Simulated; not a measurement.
# SnP4: one candidate of a structure search

The task: take a trial cell of SnP4 to zero force and stress.

Program: an electronic-structure code. Level of theory: DFT PBE, scalar-relativistic, plane waves, PAW. These are calculated values, not measurements.

## 1. The starting structure

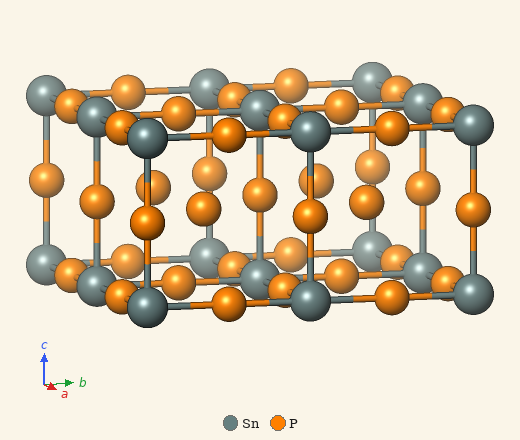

The starting structure, seen slightly off an axis (tin teal, phosphorus orange). 2×2×1 cells are drawn. Atoms on the faces are drawn again on the opposite ones.

Coordinates:

```
CELL_PARAMETERS angstrom
4.79948 0.00000 0.00000
0.00000 4.79948 0.00000
0.00000 0.00000 4.79948
ATOMIC_POSITIONS crystal
Sn 0.00000 0.00000 0.00000
P 0.50000 0.50000 0.50000
P 0.50000 0.00000 0.00000
P 0.00000 0.50000 0.00000
P 0.00000 0.00000 0.50000
```

A structure generator made this guess: random cell by space group and Wyckoff sites (Pm-3m, No. 221). Lengths come from tabulated atomic sizes and are only a guess.

## 2. The guess as it stands, on a coarse mesh

The input, input.yaml:

```yaml
crystal:
  lattice:
    - [4.79948397, 0.0, 0.0]
    - [0.0, 4.79948397, 0.0]
    - [0.0, 0.0, 4.79948397]
  atoms:
    - { symbol: Sn, position: [0.0, 0.0, 0.0] }
    - { symbol: P, position: [0.5, 0.5, 0.5] }
    - { symbol: P, position: [0.5, 0.0, 0.0] }
    - { symbol: P, position: [0.0, 0.5, 0.0] }
    - { symbol: P, position: [0.0, 0.0, 0.5] }
basis:
  ecutwfc: 420
kpoints:
  mp_grid: { grid: [4, 4, 4] }
hamiltonian:
  xc: pbe
scf:
  occupations: { method: gaussian, width: 0.1 }
  lower_state_search: "off"
output:
  forces: true
  stress: true
  eigenvalues: true
```

Command:

```
$ dft run input.yaml --threads 1 --pin off --max-ram 2560MiB --backend cpu --events-out ev --progress --plain --runs-dir out
```

The log of the run:

```text
[... 32 lines left out ...]
SCF 1 converged in 7 iterations: F = -9039.105744 eV  dr2 = 5.59e-9
SCF converged after 7 iterations
Free energy (F): -9039.105744 eV
Harris-Foulkes:  -9039.105744 eV  (|F-HF|=4.62e-9)
Internal energy: -9039.082674 eV  (E = F + TS)
E sigma→0 (E₀):  -9039.094209 eV
Entropy (-TS):   -0.023070 eV (-4.614 meV/atom)
Fermi energy:    7.021898 eV
--- Per-component energies (eV) ---
  E_band       = -112.751105
  E_kinetic    = 458.898591
  E_local      = -1672.380728  (includes V_loc(G=0)·N_el)
  E_nonlocal   = 105.877132
  E_hartree    = 858.197370
  E_xc         = -620.813050
  E_vxc        = -329.551196  (∫ρ·V_xc dr)
  E_paw        = -6417.978199  (= ΣΔE_a)
  E_vpaw       = -391.988784  (= ΣTr[D̂ρ^β])
  E_aug_tail   = 0.000012  (compensation charges beyond the density's cutoff)
  E_ewald      = -1750.883804
  E_smearing   = -0.023070  (= −TS)
  E_closure    = -0.000000  (closes the sum)
  Σ components = -9039.105744   (vs F -9039.105744, Δ=0.00e0)
--- Forces (eV/Å), atoms counted from 1 ---
  atom   1  Sn    -0.00000000     0.00000000    -0.00000000
  atom   2  P      0.00000000    -0.00000000     0.00000000
  atom   3  P     -0.00000000    -0.00000000     0.00000000
  atom   4  P      0.00000000     0.00000000     0.00000000
  atom   5  P      0.00000000    -0.00000000     0.00000000
  max |Σ_I F_I| component: 5.92e-31 eV/Å
--- Stress (GPa, compression-positive) ---
        6.918435       0.000000       0.000000
        0.000000       6.918435       0.000000
        0.000000       0.000000       6.918435
  P = ⅓ Tr σ = 6.9184 GPa (69.184 kbar)
--- Band table (eV; the first three rows and the last of 10) ---
  k-point 0: bands = ["-15.1873", "-15.1873", "-14.9373", "-14.9373", "-14.9373", "-6.7268", "-2.0436", "-1.7712", "-1.7712", "1.1341", "1.1341", "1.1341", "5.1381", "5.5496", "5.5496", "5.5496", "6.6949", "6.6949", "6.6949", "8.9679", "8.9679", "8.9679"]
  k-point 1: bands = ["-15.1872", "-15.1743", "-14.9384", "-14.9384", "-14.9373", "-6.4366", "-3.1078", "-1.9031", "-1.7347", "1.3279", "1.3279", "2.0741", "4.4918", "5.1548", "5.1548", "6.2218", "6.5735", "6.5735", "7.5557", "8.0370", "8.4924", "8.4924"]
  k-point 2: bands = ["-15.1871", "-15.1613", "-14.9395", "-14.9395", "-14.9372", "-5.9624", "-4.1973", "-1.8113", "-1.6971", "1.5684", "1.5684", "2.1035", "4.6106", "4.6106", "5.8396", "5.9090", "6.3163", "6.8282", "6.8282", "7.9105", "7.9105", "10.4285"]
  k-point 9: bands = ["-15.1474", "-15.1474", "-14.9417", "-14.9417", "-14.9417", "-3.6193", "-3.6193", "-3.6193", "-3.5200", "-2.2093", "2.6917", "2.6917", "2.6917", "7.2004", "7.2004", "8.5573", "8.5573", "8.5573", "8.5710", "8.5710", "8.5710", "10.2770"]
```

Wall time 4.7 s (1 thread of Intel Xeon at 2.50GHz (Skylake/Cascade Lake), shared host); peak memory 0.37 GiB.

The probe gives pressure 6.9 GPa, largest force 0.00 eV/Å, gap on this mesh none (metal). A cheap, loose relaxation comes first.

## 3. Coarse relaxation

Edit input.yaml of step 2 so:

```diff
@@ -24 +24,6 @@
   eigenvalues: true
+relax:
+  adjacent_minimum: "off"
+  f_tol: 0.04
+  max_steps: 70
+  cell: { stress_tol: 0.4 }
```

Command:

```
$ dft run input.yaml --threads 1 --pin off --max-ram 2560MiB --backend cpu --events-out ev --progress --plain --runs-dir out
```

The log of the run:

```text
Warning: RAYON_NUM_THREADS=1 ignored (pool sized by the plan → 1); use --threads N
Engine: dft, x86_64-unknown-linux-gnu
Pseudopotentials: kind: paw
Pseudopotential: Sn, paw, valence charge 14, recommended cutoff 420 eV (normal), Sn.paw
Pseudopotential: P, paw, valence charge 5, recommended cutoff 420 eV (normal), P.paw
Functional definition: PBE
  parameter kappa = 0.804
  parameter beta = 0.06672455060314922
  exchange = pbe_x(kappa = kappa, mu = beta*pi^2/3)
  correlation = pbe_c(beta = beta)
Crystal: 5 atoms, lattice volume = 110.556 Å³
Basis set: ecut = 420 eV, 2109 PW (Γ), exchange–correlation on 72×72×72 points (8 copies of the dense FFT grid, shifted against one another)
Bands: 22, of which v1, the nominal top of the filled ones, is band 17 counted from 1 (16 counted from 0)
Symmetry: 48 space group operations
Space group: Pm-3m (ITA 221), of the structure as read, at distance tolerance 4.8e-5 Å
k-points: 10 of 64
Non-local potential: Sn, projectors of the file, l = 0: 2, l = 1: 2, l = 2: 2, l = 3: 2
Non-local potential: P, projectors of the file, l = 0: 2, l = 1: 2, l = 2: 2
PAW form: soft (Blöchl's): semilocal exchange-correlation on the pseudo side does not see the compensation charge
PAW one-centre angular grid: Sn, 590 points (default); XC on 64 Gauss nodes
PAW one-centre angular grid: P, 110 points (default); XC on 64 Gauss nodes
Initial density: superposition of atomic densities (neutral atoms: chi_scale 0, normalization atom), corrected by the library's trained network
Initial wavefunctions: pseudopotential atomic-orbital guess
Functional: x = pbe(κ = 0.804, μ = 0.2195149727645171), c = pbe(β = 0.06672455060314922)
SCF iter   1: F=—  HF=-9039.106392 eV  |F-HF|=—  |Δ(HF+E_count)|=         —  Δρ=2.71e-3  dr2=1.35e-2  ethr=1.77e-3  ⟨swp⟩=9.1  Hψ=1359  notcnv=0
preconditioner: auto → Resta (q_TF=auto, 2.242 Å⁻¹)  ε∞=7.8  [insulator: Δε(μ)=0.160 eV  Ē_g=6.644 eV  σ=0.100 eV  W_gap=0.74  n_scr=18 (ndim 8)  ℏωp=17.3 eV  f_vac=0.000  D(μ)=4.53/eV (n_scr^D=32)  ε∞_Penn≈7.8]
SCF iter   2: F=—  HF=-9039.105820 eV  |F-HF|=—  |Δ(HF+E_count)|=   5.72e-4  Δρ=1.33e-3  dr2=2.75e-3  ethr=3.98e-5  ⟨swp⟩=2.5  Hψ=451  notcnv=0
SCF iter   3: F=—  HF=-9039.105717 eV  |F-HF|=—  |Δ(HF+E_count)|=   1.03e-4  Δρ=2.24e-4  dr2=1.02e-4  ethr=8.09e-6  ⟨swp⟩=2.7  Hψ=366  notcnv=0
SCF iter   4: F=—  HF=-9039.105742 eV  |F-HF|=—  |Δ(HF+E_count)|=   2.42e-5  Δρ=7.78e-5  dr2=9.94e-6  ethr=3.00e-7  ⟨swp⟩=2.3  Hψ=400  notcnv=0
SCF iter   5: F=—  HF=-9039.105744 eV  |F-HF|=—  |Δ(HF+E_count)|=   2.59e-6  Δρ=2.87e-5  dr2=1.48e-6  ethr=2.92e-8  ⟨swp⟩=2.0  Hψ=394  notcnv=0
SCF iter   6: F=—  HF=-9039.105744 eV  |F-HF|=—  |Δ(HF+E_count)|=   2.00e-7  Δρ=9.81e-6  dr2=1.57e-7  ethr=4.34e-9  ⟨swp⟩=2.0  Hψ=382  notcnv=0
SCF iter   7: F=-9039.105744 eV  HF=-9039.105744 eV  |F-HF|=4.62e-9  |Δ(HF+E_count)|=   3.00e-8  Δρ=1.31e-6  dr2=5.59e-9  ethr=2.94e-10  ⟨swp⟩=8.5  Hψ=1107  notcnv=0
SCF 1 converged in 7 iterations: F = -9039.105744 eV  dr2 = 5.59e-9
relax step   1: F+E_penalty+E_count = -9039.10574444 eV  Δ(F+E_penalty+E_count) = +0.000e0 eV  max|allowed force component| = 5.345e-30 eV/Å  Δτ_max = 0.0000 Å  P = +6.918 GPa  Ω = 110.556 Å³  (7 SCF iters, dr2 threshold 1.00e-7 eV, accepted)
Crystal: 5 atoms, lattice volume = 120.821 Å³
Basis set: ecut = 420 eV, 2373 PW (Γ), exchange–correlation on 72×72×72 points (8 copies of the dense FFT grid, shifted against one another)
Initial density: handed on by an earlier stage of this run
Initial wavefunctions: those handed on with the density
iter 1 solved again at ethr=2.14e-4 eV; its pass at ethr=3.10e-3 eV (dr2=7.29e-2 eV) is discarded
SCF iter   1: F=—  HF=-9039.338967 eV  |F-HF|=—  |Δ(HF+E_count)|=         —  Δρ=4.41e-3  dr2=7.17e-2  ethr=2.14e-4  ⟨swp⟩=1.9  Hψ=1572  notcnv=0
preconditioner: auto → Kerker (q_TF=auto, 2.209 Å⁻¹)  [metal: Δε(μ)=0.086 eV  Ē_g=6.253 eV  σ=0.100 eV  W_gap=0.45  n_scr=26 (ndim 8)  ℏωp=16.5 eV  f_vac=0.000  D(μ)=5.48/eV (n_scr^D=56)]
SCF iter   2: F=—  HF=-9039.333070 eV  |F-HF|=—  |Δ(HF+E_count)|=   5.90e-3  Δρ=2.38e-3  dr2=2.13e-2  ethr=2.11e-4  ⟨swp⟩=1.2  Hψ=223  notcnv=0
SCF iter   3: F=—  HF=-9039.330926 eV  |F-HF|=—  |Δ(HF+E_count)|=   2.14e-3  Δρ=3.27e-4  dr2=1.69e-4  ethr=6.27e-5  ⟨swp⟩=1.5  Hψ=232  notcnv=0
SCF iter   4: F=—  HF=-9039.330984 eV  |F-HF|=—  |Δ(HF+E_count)|=   5.82e-5  Δρ=6.69e-5  dr2=4.25e-6  ethr=4.97e-7  ⟨swp⟩=2.1  Hψ=347  notcnv=0
SCF iter   5: F=—  HF=-9039.330988 eV  |F-HF|=—  |Δ(HF+E_count)|=   4.43e-6  Δρ=1.95e-5  dr2=7.66e-7  ethr=1.25e-8  ⟨swp⟩=2.3  Hψ=402  notcnv=0
SCF iter   6: F=-9039.330989 eV  HF=-9039.330989 eV  |F-HF|=3.16e-8  |Δ(HF+E_count)|=   6.20e-7  Δρ=7.70e-6  dr2=7.29e-8  ethr=1.47e-9  ⟨swp⟩=8.3  Hψ=1147  notcnv=0
SCF 2 converged in 6 iterations: F = -9039.330989 eV  dr2 = 7.29e-8
relax step   2: F+E_penalty+E_count = -9039.33098885 eV  Δ(F+E_penalty+E_count) = -2.252e-1 eV  max|allowed force component| = 2.498e-30 eV/Å  Δτ_max = 0.0000 Å  P = +0.736 GPa  Ω = 120.821 Å³  energy of the carried Pulay correction = -3.275e-3 eV  (6 SCF iters, dr2 threshold 5.00e-7 eV, accepted)
Crystal: 5 atoms, lattice volume = 122.171 Å³
iter 1 solved again at ethr=2.48e-6 eV; its pass at ethr=3.10e-3 eV (dr2=8.44e-4 eV) is discarded
SCF iter   1: F=—  HF=-9039.334289 eV  |F-HF|=—  |Δ(HF+E_count)|=         —  Δρ=4.83e-4  dr2=8.70e-4  ethr=2.48e-6  ⟨swp⟩=2.9  Hψ=1434  notcnv=0
preconditioner: auto → Kerker (q_TF=auto, 2.204 Å⁻¹)  [metal: Δε(μ)=0.026 eV  Ē_g=6.204 eV  σ=0.100 eV  W_gap=0.15  n_scr=26 (ndim 8)  ℏωp=16.5 eV  f_vac=0.000  D(μ)=5.84/eV (n_scr^D=56)]
SCF iter   2: F=—  HF=-9039.334220 eV  |F-HF|=—  |Δ(HF+E_count)|=   6.87e-5  Δρ=2.64e-4  dr2=2.61e-4  ethr=2.48e-6  ⟨swp⟩=1.0  Hψ=220  notcnv=0
SCF iter   3: F=—  HF=-9039.334179 eV  |F-HF|=—  |Δ(HF+E_count)|=   4.15e-5  Δρ=3.48e-5  dr2=2.04e-6  ethr=7.66e-7  ⟨swp⟩=1.0  Hψ=220  notcnv=0
iter 4 did not close the SCF: its close was put off for the readings that it lacked (scf_convergence_deferred on its scf_iter line)
SCF iter   4: F=-9039.334180 eV  HF=-9039.334179 eV  |F-HF|=1.09e-7  |Δ(HF+E_count)|=   8.82e-7  Δρ=1.05e-5  dr2=8.71e-8  ethr=6.00e-9  ⟨swp⟩=3.0  Hψ=486  notcnv=0
iter 5 did not close the SCF: its close was put off for the readings that it lacked (scf_convergence_deferred on its scf_iter line)
SCF iter   5: F=-9039.334180 eV  HF=-9039.334180 eV  |F-HF|=8.37e-9  |Δ(HF+E_count)|=   1.17e-7  Δρ=2.31e-6  dr2=9.43e-9  ethr=2.56e-10  ⟨swp⟩=2.4  Hψ=379  notcnv=0
SCF iter   6: F=-9039.334180 eV  HF=-9039.334180 eV  |F-HF|=9.82e-11  |Δ(HF+E_count)|=   1.03e-8  Δρ=8.25e-7  dr2=1.45e-9  ethr=2.77e-11  ⟨swp⟩=4.8  Hψ=988  notcnv=0
SCF 3 converged in 6 iterations: F = -9039.334180 eV  dr2 = 1.45e-9
relax step   3: F+E_penalty+E_count = -9039.33417962 eV  Δ(F+E_penalty+E_count) = -3.191e-3 eV  max|allowed force component| = 1.492e-30 eV/Å  Δτ_max = 0.0000 Å  P = +0.124 GPa  Ω = 122.171 Å³  energy of the carried Pulay correction = -3.684e-3 eV  (6 SCF iters, dr2 threshold 5.00e-7 eV, accepted)
Initial wavefunctions: pseudopotential atomic-orbital guess (no wavefunctions were taken with the density)
iter 1 solved again at ethr=6.10e-7 eV; its pass at ethr=3.10e-3 eV (dr2=2.08e-4 eV) is discarded
SCF iter   1: F=—  HF=-9039.338996 eV  |F-HF|=—  |Δ(HF+E_count)|=         —  Δρ=1.07e-4  dr2=1.99e-6  ethr=6.10e-7  ⟨swp⟩=4.4  Hψ=2053  notcnv=0
preconditioner: auto → Kerker (q_TF=auto, 2.204 Å⁻¹)  [metal: Δε(μ)=0.026 eV  Ē_g=6.205 eV  σ=0.100 eV  W_gap=0.15  n_scr=26 (ndim 8)  ℏωp=16.5 eV  f_vac=0.000  D(μ)=5.86/eV (n_scr^D=56)]
SCF iter   2: F=—  HF=-9039.338989 eV  |F-HF|=—  |Δ(HF+E_count)|=   6.72e-6  Δρ=5.58e-5  dr2=5.50e-7  ethr=5.87e-9  ⟨swp⟩=2.2  Hψ=387  notcnv=0
SCF iter   3: F=—  HF=-9039.338993 eV  |F-HF|=—  |Δ(HF+E_count)|=   3.54e-6  Δρ=9.88e-6  dr2=3.15e-8  ethr=1.62e-9  ⟨swp⟩=2.1  Hψ=359  notcnv=0
iter 4 did not close the SCF: its close was put off for the readings that it lacked (scf_convergence_deferred on its scf_iter line)
SCF iter   4: F=-9039.338993 eV  HF=-9039.338993 eV  |F-HF|=2.49e-10  |Δ(HF+E_count)|=   9.53e-8  Δρ=9.88e-7  dr2=7.07e-10  ethr=9.27e-11  ⟨swp⟩=2.0  Hψ=346  notcnv=0
iter 5 did not close the SCF: its close was put off for the readings that it lacked (scf_convergence_deferred on its scf_iter line)
SCF iter   5: F=-9039.338993 eV  HF=-9039.338993 eV  |F-HF|=3.64e-12  |Δ(HF+E_count)|=  6.22e-10  Δρ=9.36e-8  dr2=8.71e-12  ethr=2.08e-12  ⟨swp⟩=2.2  Hψ=405  notcnv=0
SCF iter   6: F=-9039.338993 eV  HF=-9039.338993 eV  |F-HF|=3.64e-12  |Δ(HF+E_count)|=  1.82e-12  Δρ=2.62e-8  dr2=1.42e-12  ethr=1.00e-12  ⟨swp⟩=4.2  Hψ=809  notcnv=0
SCF 4 converged in 6 iterations: F = -9039.338993 eV  dr2 = 1.42e-12
relax step   4: F+E_penalty+E_count = -9039.33899303 eV  Δ(F+E_penalty+E_count) = -4.813e-3 eV  max|allowed force component| = 1.348e-30 eV/Å  Δτ_max = 0.0000 Å  P = +0.162 GPa  Ω = 122.171 Å³  stress off target by 1.62e-1 GPa  SCF on the basis re-selected at this cell (its energy is not comparable with the rows above)  (6 SCF iters)
basis re-selected at this cell: Δ(F+E_penalty+E_count) = -4.813e-3 eV, ΔP = +0.038 GPa vs the last step (what re-selecting the basis moved, of the pressure what is left beyond the Pulay correction that the steps carried, after the strain that the cell walked since its last selection, with what the two solves' SCF thresholds leave and, on support functions, any second-order correction that the steps lacked; it is no measure of the basis error at this ecutwfc). This SCF's stress stands 1.62e-1 GPa from its target on what of the cell is left free (relax.cell.stress_tol is 4.00e-1 GPa) and its largest allowed force component is 1.35e-30 eV/Å (relax.f_tol is 4.00e-2 eV/Å): within both
SCF converged after 6 iterations
Free energy (F): -9039.338993 eV
Harris-Foulkes:  -9039.338993 eV  (|F-HF|=3.64e-12)
Internal energy: -9039.309678 eV  (E = F + TS)
E sigma→0 (E₀):  -9039.324335 eV
Entropy (-TS):   -0.029315 eV (-5.863 meV/atom)
Fermi energy:    5.830884 eV
--- Per-component energies (eV) ---
  E_band       = -144.188826
  E_kinetic    = 451.870138
  E_local      = -1750.583159  (includes V_loc(G=0)·N_el)
  E_nonlocal   = 104.765328
  E_hartree    = 883.101658
  E_xc         = -617.455914
  E_vxc        = -325.027373  (∫ρ·V_xc dr)
  E_paw        = -6417.467206  (= ΣΔE_a)
  E_vpaw       = -391.417093  (= ΣTr[D̂ρ^β])
  E_aug_tail   = 0.000012  (compensation charges beyond the density's cutoff)
  E_ewald      = -1693.540535
  E_smearing   = -0.029315  (= −TS)
  E_closure    = 0.000000  (closes the sum)
  Σ components = -9039.338993   (vs F -9039.338993, Δ=0.00e0)
--- Forces (eV/Å), atoms counted from 1 ---
  atom   1  Sn     0.00000000     0.00000000     0.00000000
  atom   2  P     -0.00000000     0.00000000     0.00000000
  atom   3  P     -0.00000000     0.00000000     0.00000000
  atom   4  P      0.00000000    -0.00000000    -0.00000000
  atom   5  P     -0.00000000     0.00000000     0.00000000
  max |Σ_I F_I| component: 1.85e-30 eV/Å
--- Stress (GPa, compression-positive) ---
        0.162285       0.000000      -0.000000
        0.000000       0.162285       0.000000
       -0.000000       0.000000       0.162285
  P = ⅓ Tr σ = 0.1623 GPa (1.623 kbar)
--- Band table (eV; the first three rows and the last of 10) ---
  k-point 0: bands = ["-16.0874", "-16.0874", "-15.9084", "-15.9084", "-15.9084", "-7.1490", "-3.1585", "-2.9417", "-2.9417", "0.5212", "0.5212", "0.5212", "3.4895", "4.5216", "4.5216", "4.5216", "5.5913", "5.5913", "5.5913", "7.5117", "7.5117", "7.5117"]
  k-point 1: bands = ["-16.0873", "-16.0785", "-15.9091", "-15.9091", "-15.9084", "-6.8846", "-3.9644", "-3.0476", "-2.9160", "0.6929", "0.6929", "0.9730", "3.4302", "4.2052", "4.2052", "5.2133", "5.4817", "5.4817", "6.0493", "6.6933", "7.1142", "7.1142"]
  k-point 2: bands = ["-16.0872", "-16.0696", "-15.9098", "-15.9098", "-15.9084", "-6.4544", "-4.8920", "-2.9770", "-2.8897", "0.8940", "0.9036", "0.9036", "3.7470", "3.7470", "4.7153", "4.8995", "5.1402", "5.7020", "5.7020", "6.6104", "6.6104", "8.6699"]
  k-point 9: bands = ["-16.0603", "-16.0603", "-15.9112", "-15.9112", "-15.9112", "-4.4256", "-4.4256", "-4.4256", "-4.0288", "-3.2997", "2.0243", "2.0243", "2.0243", "5.8732", "5.8732", "7.1443", "7.1443", "7.1443", "7.1810", "7.1810", "7.1810", "8.8194"]
--- Relaxed structure (3 steps of the walk, 3 accepted, 1 SCFs on fresh bases) ---
  F+E_penalty+E_count = -9039.33899303 eV   max|allowed force component| = 1.348e-30 eV/Å   (the final SCF, on the basis selected at the relaxed cell)
  cell:  # Å, volume = 122.1712 Å³
    - [4.961994459487931, 7.824090399073146e-34, 0.0]
    - [6.540137102814988e-34, 4.961994459487931, -1.2839532962581572e-34]
    - [0.0, -1.2839532962581572e-34, 4.961994459487931]
  atoms:
    - { symbol: Sn, position: [1.326894388906671e-33, 1.337595150107788e-36, -6.687975750537555e-35] }
    - { symbol: P, position: [0.5, 0.5, 0.5] }
    - { symbol: P, position: [0.5, -1.8726332101509014e-35, 2.0063927251612878e-35] }
    - { symbol: P, position: [-3.852274032309557e-34, 0.5, 2.0063927251612878e-35] }
    - { symbol: P, position: [-3.852274032309554e-34, 8.159330415656051e-35, 0.5] }
```

Wall time 21 s (1 thread of Intel Xeon at 2.50GHz (Skylake/Cascade Lake), shared host); peak memory 0.39 GiB.

Step by step:

```
step  energy from step 1 (eV/cell)  largest force component (eV/Å)  pressure (GPa)  volume (Å³)
   1                        0.0000                          0.0000            6.92       110.56
   2                       -0.2252                          0.0000            0.74       120.82
   3                       -0.2284                          0.0000            0.12       122.17
   4                       -0.2332                          0.0000            0.16       122.17
```

Step 1 is the start. Step 4 repeats the geometry before it on a plane-wave basis chosen anew for that cell, so its energy need not be comparable with the rows above.

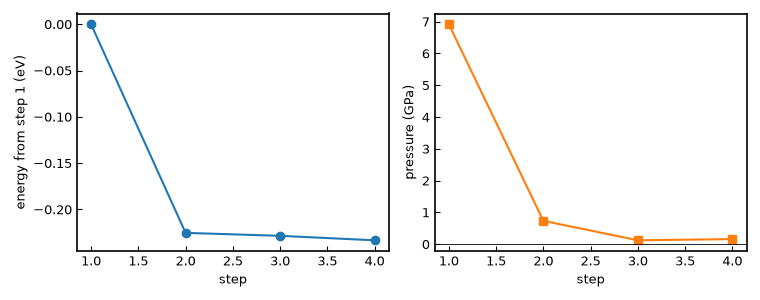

Energy and pressure along the relaxation.

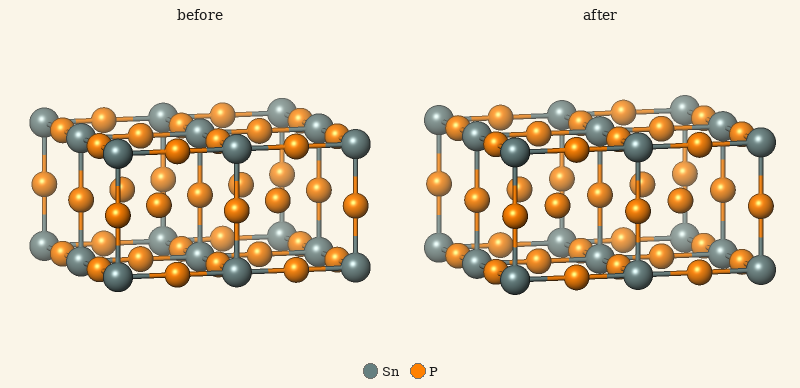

The structure before (left) and after (right) the relaxation, drawn at the same scale.

|  | before | after | change |
| --- | --- | --- | --- |
| a (Å) | 4.799 | 4.962 | +3.4 % |
| b (Å) | 4.799 | 4.962 | +3.4 % |
| c (Å) | 4.799 | 4.962 | +3.4 % |
| volume (Å³/atom) | 22.11 | 24.43 | +10.5 % |
| shortest distance (Å) | 2.400 | 2.481 | +3.4 % |
| space group (0.01 Å) | Pm-3m | Pm-3m | same |

The run keeps the 48 symmetry operations of the start, so it could not have lowered the symmetry.

(Continued in part 2 of 2.)
